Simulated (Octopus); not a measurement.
# GeH3SCl (SMILES [SH][GeH2][Cl]): a chain of runs

Aim: a series of 9 runs (PBE) of GeH3SCl. The setting varied is the box margin, density conv. 

Program for the calculation: Octopus 16.4.

5 further runs of the same task are left out: 5 set aside as unsound or not needed.

### 1 The molecule

GeH3SCl has 6 atoms, charge 0, and is taken as a singlet. As SMILES, `[SH][GeH2][Cl]`. The coordinates come from a PBE0-D4/def2-TZVP relaxation. This is one conformer, not always the lowest.

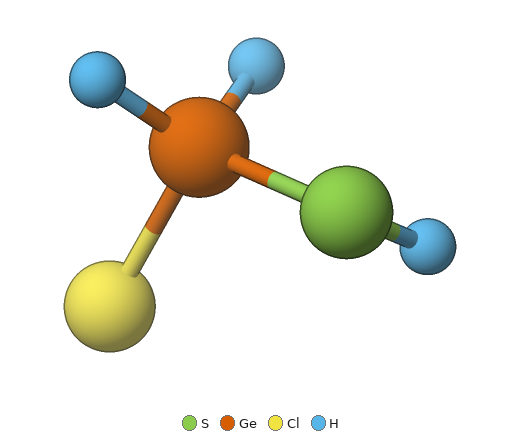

Viewed from a chosen angle; sulfur green, germanium orange, chlorine yellow, hydrogen blue.

### 2 Energy and gradient at PBE (scalar, in the pseudopotentials, pseudodojo_lda potentials, box margin 3.5 angstrom, extra states 0, grid spacing 0.19 angstrom, mix field default) (run 1)

geometry.xyz reads:

```xyz
6

S     -1.180717    -1.317333    -0.079217
Ge     0.425683     0.149467     0.283183
Cl    -0.367117     2.153767     0.349283
H     -1.339817    -0.965133    -1.365717
H      1.454883     0.141767    -0.850917
H      1.007083    -0.162533     1.663383
```

The run is started by

```console
$ OMP_NUM_THREADS=1 octopus > gs.log
```

The program printed:

```text
Version                : 16.4
************************** Calculation Mode **************************
Input: [CalculationMode = gs]
Input: [SpinComponents = unpolarized]
******************************* Space ********************************
Octopus will run in 3 dimension(s).
Octopus will treat the system as periodic in 0 dimension(s).
Input: [AllElectronType = no]
Input: [PseudopotentialSet = pseudodojo_lda]
Reading Coordinates from geometry.xyz
****************************** Species *******************************
  Species 'S'
    type             : pseudopotential
    file format      : UPF2
    valence charge   : 6.0
    atomic number    :  16
    form on file     : kleinman-bylander
    lmax             : 2
    llocal           : -1
    projectors per l : 2
    total projectors : 6
    application form : kleinman-bylander
    orbitals         :  4
    bound orbitals   :  4
  Species 'Ge'
    type             : pseudopotential
    file format      : UPF2
    valence charge   : 14.0
    atomic number    :  32
    form on file     : kleinman-bylander
    lmax             : 2
    llocal           : -1
    projectors per l : 2
    total projectors : 6
    application form : kleinman-bylander
    orbitals         :  9
    bound orbitals   :  9
  Species 'Cl'
    type             : pseudopotential
    file format      : UPF2
    valence charge   : 7.0
    atomic number    :  17
    form on file     : kleinman-bylander
    lmax             : 2
    llocal           : -1
    projectors per l : 2
    total projectors : 6
    application form : kleinman-bylander
    orbitals         :  4
    bound orbitals   :  4
  Species 'H'
    type             : pseudopotential
    file format      : UPF2
    valence charge   : 1.0
    atomic number    :   1
    form on file     : kleinman-bylander
    lmax             : 1
    llocal           : -1
    projectors per l : 2
    total projectors : 4
    application form : kleinman-bylander
    orbitals         :  1
    bound orbitals   :  1
***************************** Symmetries *****************************
Symmetry elements :
Symmetry group    : C1
Input: [CurvMethod = curv_affine]
Input: [DerivativesStencil = stencil_star]
Input: [SmearingFunction = semiconducting]
Input: [SymmetrizeDensity = no]
******************************* States *******************************
Total electronic charge  =       30.000
Number of states         =       15
States block-size        =        4
************************** Parallelization ***************************
Info: Octopus will run in *serial*
******************************** Grid ********************************
Simulation Box:
  Type = minimum
  Radius  [A] =   3.500
Main mesh:
  Spacing [A] = ( 0.190, 0.190, 0.190)    volume/point [A^3] =      0.00686
  # inner mesh =      68525
  # total mesh =     101603
  Grid Cutoff [eV] =  1041.634699    Grid Cutoff [Ry] =    76.558745
Input: [StatesPack = yes]
** Warning:
**   Unknown XC functional for species 'Ge'
** Warning:
**   The XCFunctional that you selected does not match the one used
**   to generate the pseudopotentials.
Input: [StatesOrthogonalization = cholesky_serial]
**************************** Theory Level ****************************
Input: [TheoryLevel = kohn_sham]
Exchange-correlation:
  Exchange
    Perdew, Burke & Ernzerhof (GGA)
  Correlation
    Perdew, Burke & Ernzerhof (GGA)
****************************** Hartree *******************************
Input: [DressedOrbitals = no]
The chosen Poisson solver is 'interpolating scaling functions'
Input: [FilterPotentials = filter_TS]
Info: Pseudopotential for S
  Radii for localized parts:
    local part     =  1.1 A
    non-local part =  1.3 A
    orbitals       =  4.6 A
Info: Pseudopotential for Ge
  Radii for localized parts:
    local part     =  1.3 A
    non-local part =  1.5 A
    orbitals       =  5.8 A
Info: Pseudopotential for Cl
  Radii for localized parts:
    local part     =  1.2 A
    non-local part =  1.4 A
    orbitals       =  4.2 A
Info: Pseudopotential for H
  Radii for localized parts:
    local part     =  1.1 A
    non-local part =  0.8 A
    orbitals       =  4.6 A
Input: [RelativisticCorrection = non_relativistic]
Input: [DFTULevel = dft_u_none]
Input: [MagneticConstrain = 0]
****************** Approximate memory requirements *******************
Mesh
  global  :       0.8 MiB
  local   :       3.1 MiB
  total   :       3.9 MiB
States
  real    :      11.6 MiB (par_kpoints + par_states + par_domains)
  complex :      23.3 MiB (par_kpoints + par_states + par_domains)
Info: Generating external potential
      done.
Input: [InteractionTiming = timing_exact]
Info: Octopus initialization completed.
Info: Starting calculation mode.
Info: Allocating ground state wave-functions
      Block       1 contains       4 states:       1 -       4
      Block       2 contains       4 states:       5 -       8
      Block       3 contains       4 states:       9 -      12
      Block       4 contains       3 states:      13 -      15
Info: Ground-state allocation done.
Info: Could not find 'restart/gs' directory for restart.
Info: No restart information will be read.
** Warning:
**   Unable to read wavefunctions.
**   Starting from scratch!
**************************** Eigensolver *****************************
Input: [Eigensolver = cg]
Input: [Preconditioner = pre_filter]
Input: [PreconditionerFilterFactor = 0.5000]
Input: [SubspaceDiagonalization = standard]
Input: [MixField = potential] (what to mix during SCF cycles)
Input: [MixingScheme = broyden]
Info: Mixing uses    4 steps and restarts after   20 steps.
Input: [LCAOStart = lcao_states]
Input: [LCAOScaleFactor = 1.000]
Input: [LCAOMaximumOrbitalRadius = 10.58 A]
Info: Double-precision storage for     5 extra orbitals will be allocated.
Info: Unnormalized total charge =     29.992581
Info: Renormalized total charge =     30.000000
Info: Setting up Hamiltonian.
Info: Performing initial LCAO calculation with     20 orbitals.
Info: Getting Hamiltonian matrix elements.
Eigenvalues [eV]
 #st  Spin   Eigenvalue      Occupation
   1   --   -32.061234       2.000000
   2   --   -31.926345       2.000000
   3   --   -31.535663       2.000000
   4   --   -31.466311       2.000000
   5   --   -31.426370       2.000000
   6   --   -21.946300       2.000000
   7   --   -20.068214       2.000000
   8   --   -14.790957       2.000000
   9   --   -11.468163       2.000000
  10   --   -10.490112       2.000000
  11   --   -10.315525       2.000000
  12   --    -9.873623       2.000000
  13   --    -9.004987       2.000000
  14   --    -8.930888       2.000000
  15   --    -8.083410       2.000000
Info: Ground-state restart information will be written to 'restart/gs'.
Info: SCF using real wavefunctions.
Info: Starting SCF iteration.
*********************** SCF CYCLE ITER #    1 ************************
 etot  = -3.27931889E+03 abs_ev   =  7.98E+00 rel_ev   =  1.39E-02
 ediff =        1.21E+02 abs_dens =  3.50E+00 rel_dens =  1.17E-01
Converged eigenvectors: 0
#  State  Eigenvalue [eV]  Occupation    Error
      1      -32.187461    2.000000   ( 3.3E-02)
      2      -32.060360    2.000000   ( 3.5E-02)
      3      -31.586376    2.000000   ( 1.5E-02)
      4      -31.514496    2.000000   ( 2.2E-02)
      5      -31.471908    2.000000   ( 2.1E-02)
      6      -22.034012    2.000000   ( 2.7E-02)
      7      -20.431979    2.000000   ( 5.9E-02)
      8      -15.361815    2.000000   ( 6.4E-02)
      9      -12.215375    2.000000   ( 5.8E-02)
     10      -10.965643    2.000000   ( 5.3E-02)
     11      -10.844716    2.000000   ( 4.7E-02)
     12      -10.146151    2.000000   ( 3.7E-02)
     13       -9.184398    2.000000   ( 3.1E-02)
     14       -9.121393    2.000000   ( 3.2E-02)
     15       -8.252471    2.000000   ( 3.2E-02)
                                                                     ^
*********************** SCF CYCLE ITER #    2 ************************
 etot  = -3.29739237E+03 abs_ev   =  1.02E+01 rel_ev   =  1.81E-02
 ediff =        6.64E-01 abs_dens =  7.38E-01 rel_dens =  2.46E-02
Converged eigenvectors: 0
#  State  Eigenvalue [eV]  Occupation    Error
      1      -32.301091    2.000000   ( 3.5E-03)
      2      -32.226006    2.000000   ( 3.4E-03)
      3      -31.702625    2.000000   ( 3.1E-03)
      4      -31.699653    2.000000   ( 3.2E-03)
      5      -31.625331    2.000000   ( 3.6E-03)
      6      -21.330192    2.000000   ( 7.0E-03)
      7      -19.651282    2.000000   ( 8.8E-03)
      8      -15.110714    2.000000   ( 1.2E-02)
      9      -11.667429    2.000000   ( 1.2E-02)
     10      -10.556268    2.000000   ( 1.1E-02)
     11      -10.393187    2.000000   ( 8.5E-03)
     12       -9.570836    2.000000   ( 8.2E-03)
     13       -8.486369    2.000000   ( 6.6E-03)
     14       -8.427029    2.000000   ( 6.6E-03)
     15       -7.509381    2.000000   ( 8.3E-03)
                                                                     ^
[eigenvalue tables of the cycles between left out]
*********************** SCF CYCLE ITER #    3 ************************
 etot  = -3.28018177E+03 abs_ev   =  1.31E+01 rel_ev   =  2.37E-02
 ediff =        6.32E-01 abs_dens =  2.43E-01 rel_dens =  8.09E-03
*********************** SCF CYCLE ITER #    4 ************************
 etot  = -3.24294097E+03 abs_ev   =  2.33E+01 rel_ev   =  4.40E-02
 ediff =        1.37E+00 abs_dens =  3.26E-01 rel_dens =  1.09E-02
*********************** SCF CYCLE ITER #    5 ************************
 etot  = -3.23879724E+03 abs_ev   =  2.83E+00 rel_ev   =  5.39E-03
 ediff =        1.52E-01 abs_dens =  8.67E-02 rel_dens =  2.89E-03
*********************** SCF CYCLE ITER #    6 ************************
 etot  = -3.24763962E+03 abs_ev   =  4.40E+00 rel_ev   =  8.31E-03
 ediff =        3.25E-01 abs_dens =  8.15E-02 rel_dens =  2.72E-03
*********************** SCF CYCLE ITER #    7 ************************
 etot  = -3.24374530E+03 abs_ev   =  2.03E+00 rel_ev   =  3.84E-03
 ediff =        1.43E-01 abs_dens =  3.42E-02 rel_dens =  1.14E-03
*********************** SCF CYCLE ITER #    8 ************************
 etot  = -3.24417762E+03 abs_ev   =  2.76E-01 rel_ev   =  5.23E-04
 ediff =        1.59E-02 abs_dens =  5.38E-03 rel_dens =  1.79E-04
*********************** SCF CYCLE ITER #    9 ************************
 etot  = -3.24482599E+03 abs_ev   =  3.20E-01 rel_ev   =  6.05E-04
 ediff =        2.38E-02 abs_dens =  6.48E-03 rel_dens =  2.16E-04
*********************** SCF CYCLE ITER #   10 ************************
 etot  = -3.24470141E+03 abs_ev   =  5.45E-02 rel_ev   =  1.03E-04
 ediff =        4.58E-03 abs_dens =  1.38E-03 rel_dens =  4.60E-05
*********************** SCF CYCLE ITER #   11 ************************
 etot  = -3.24467783E+03 abs_ev   =  1.07E-03 rel_ev   =  2.03E-06
 ediff =        8.67E-04 abs_dens =  7.45E-04 rel_dens =  2.48E-05
*********************** SCF CYCLE ITER #   12 ************************
 etot  = -3.24467566E+03 abs_ev   =  7.61E-04 rel_ev   =  1.44E-06
 ediff =        7.96E-05 abs_dens =  1.23E-04 rel_dens =  4.09E-06
*********************** SCF CYCLE ITER #   13 ************************
 etot  = -3.24467769E+03 abs_ev   =  2.17E-03 rel_ev   =  4.11E-06
 ediff =        7.45E-05 abs_dens =  2.11E-04 rel_dens =  7.04E-06
*********************** SCF CYCLE ITER #   14 ************************
 etot  = -3.24467581E+03 abs_ev   =  8.05E-04 rel_ev   =  1.52E-06
 ediff =        6.90E-05 abs_dens =  3.75E-05 rel_dens =  1.25E-06
*********************** SCF CYCLE ITER #   15 ************************
 etot  = -3.24467452E+03 abs_ev   =  5.34E-04 rel_ev   =  1.01E-06
 ediff =        4.75E-05 abs_dens =  3.44E-05 rel_dens =  1.15E-06
*********************** SCF CYCLE ITER #   16 ************************
 etot  = -3.24467502E+03 abs_ev   =  1.15E-04 rel_ev   =  2.17E-07
 ediff =        1.82E-05 abs_dens =  1.08E-05 rel_dens =  3.59E-07
Converged eigenvectors: 0
#  State  Eigenvalue [eV]  Occupation    Error
      1      -30.742441    2.000000   ( 1.6E-07)
      2      -30.643132    2.000000   ( 2.0E-07)
      3      -30.210355    2.000000   ( 2.1E-07)
      4      -30.112219    2.000000   ( 2.1E-07)
      5      -30.082649    2.000000   ( 1.6E-07)
      6      -20.321652    2.000000   ( 3.7E-07)
      7      -18.501617    2.000000   ( 2.3E-07)
      8      -13.984102    2.000000   ( 1.3E-07)
      9      -10.590401    2.000000   ( 3.2E-07)
     10       -9.470956    2.000000   ( 1.4E-07)
     11       -9.282056    2.000000   ( 1.0E-07)
     12       -8.680845    2.000000   ( 1.7E-07)
     13       -7.512072    2.000000   ( 1.9E-07)
     14       -7.451469    2.000000   ( 9.2E-08)
     15       -6.549209    2.000000   ( 1.8E-07)
                                                                     ^
*********************** SCF CYCLE ITER #   17 ************************
 etot  = -3.24467512E+03 abs_ev   =  6.51E-05 rel_ev   =  1.23E-07
 ediff =        3.67E-06 abs_dens =  1.68E-06 rel_dens =  5.59E-08
Converged eigenvectors: 0
#  State  Eigenvalue [eV]  Occupation    Error
      1      -30.742444    2.000000   ( 1.3E-07)
      2      -30.643135    2.000000   ( 1.8E-07)
      3      -30.210359    2.000000   ( 1.9E-07)
      4      -30.112222    2.000000   ( 1.9E-07)
      5      -30.082652    2.000000   ( 1.2E-07)
      6      -20.321655    2.000000   ( 1.2E-07)
      7      -18.501618    2.000000   ( 1.1E-07)
      8      -13.984104    2.000000   ( 8.6E-08)
      9      -10.590402    2.000000   ( 8.2E-08)
     10       -9.470959    2.000000   ( 6.7E-08)
     11       -9.282058    2.000000   ( 6.8E-08)
     12       -8.680846    2.000000   ( 6.6E-08)
     13       -7.512074    2.000000   ( 5.6E-08)
     14       -7.451472    2.000000   ( 9.1E-08)
     15       -6.549209    2.000000   ( 8.2E-08)
                                                                     ^
Info: SCF converged in   17 iterations
** Warning:
**   Some of the states are not fully converged!
Info: Number of matrix-vector products:       2730
Octopus emitted 4 warnings.
```

Run time: 13 s. Hardware: 1 thread of Intel Xeon Platinum 8488C (Sapphire Rapids), shared host; peak memory 0.095 GiB.

(Continued in part 2 of 4.)
